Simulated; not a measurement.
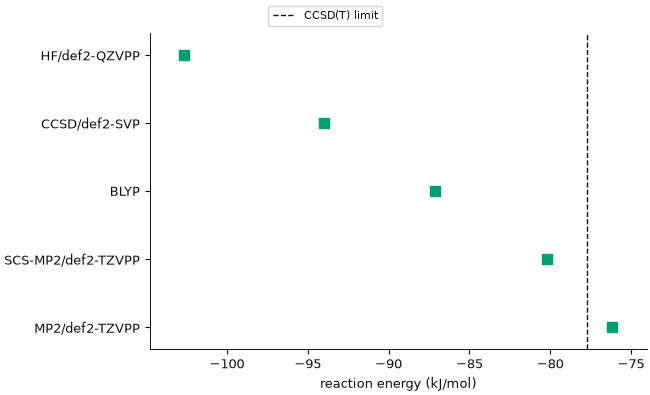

Electronic reaction energy of CH₆GeS (S[CH2][GeH3]) + H₂ ([H][H]) → CH₆Ge ([CH3][GeH3]) + H₂S (S) (SMILES in brackets) at several levels (functionals in def2-TZVPP unless a basis is named), isolated molecules at PBE0-D4 triple-zeta geometries, minima by their frequencies, no zero-point or thermal terms. The line is frozen-core CCSD(T) at the basis limit (MP2 extrapolated from triple and quadruple zeta, plus CCSD(T) less MP2 in a smaller set). The distance of CCSD/def2-SVP, SCS-MP2/def2-TZVPP and MP2/def2-TZVPP to the limit includes basis error. The limit lies 4.7 kJ/mol from CCSD(T)/def2-TZVPP, so the line itself is uncertain by a part of that.

Question: What do zero-point energy and temperature add?

Answer: Zero-point change 12.5 kJ/mol; at 298.15 K and 1 bar the CCSD(T) limit plus thermal terms gives an enthalpy of reaction of −67.5 and a free energy of −74.7 kJ/mol (harmonic PBE0-D4 modes, ideal gas).

Question: Give the values.

Answer:
```
             level  kJ/mol  less CCSD(T) limit
     HF/def2-QZVPP  −102.7               −24.9
     CCSD/def2-SVP   −94.0               −16.3
              BLYP   −87.1                −9.4
SCS-MP2/def2-TZVPP   −80.2                −2.4
    MP2/def2-TZVPP   −76.1                 1.6
     CCSD(T) limit   −77.7                 0.0
```

Caveats: no scalar relativity up to krypton; outer-core shells are correlated without core-valence functions, which makes the correlated values less sure.
